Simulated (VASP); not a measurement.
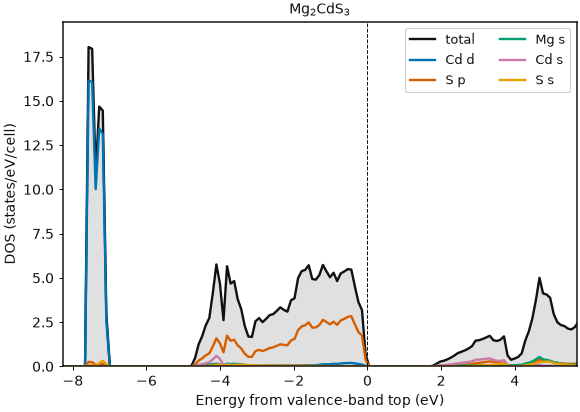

Density of states. Energies are counted from the top of the valence band. The partial curves are projected inside the PAW spheres; the rest of the total lies in parts that aren't drawn and between the spheres.

The material is Mg₂CdS₃, space group P-3m1, 6 atoms in the cell; a = 3.763 Å, c = 9.232 Å (hexagonal axes).

Method: PBE, VASP PAW PBE potentials, release 64 (Mg, Cd, S), no spin polarisation, no spin-orbit coupling, 8×8×4 k mesh in the self-consistent step, 520 eV cutoff (VASP).

Q: Is there a gap at the Fermi level, and how wide?

A: There is a gap; over the k points computed it is 1.68 eV.

Q: Which states form the band edges?

A: By projected weight, the top eV of the valence band is S p (90 %); the bottom eV of the conduction band is Cd s (52 %), S p (19 %) and Mg s (18 %).

Q: Where is the tallest peak in the window, and which states make it?

A: The tallest peak in the window is at −7.6 eV; by projected weight it is Cd d almost alone (inside the spheres).

The density of states was taken on a 12×12×6 mesh with the tetrahedron method. LDA, GGA and most meta-GGA functionals understate gaps. The cell was built by a generator and needn't be a form met in nature.

Cost: the VASP run behind this (6 atoms in its input) took 81 s on 4 MPI ranks of AMD EPYC 7R13 (Zen 3). Command: `mpirun -np 4 vasp_std > vasp.out`. The host was shared with other jobs, which can slow a run.
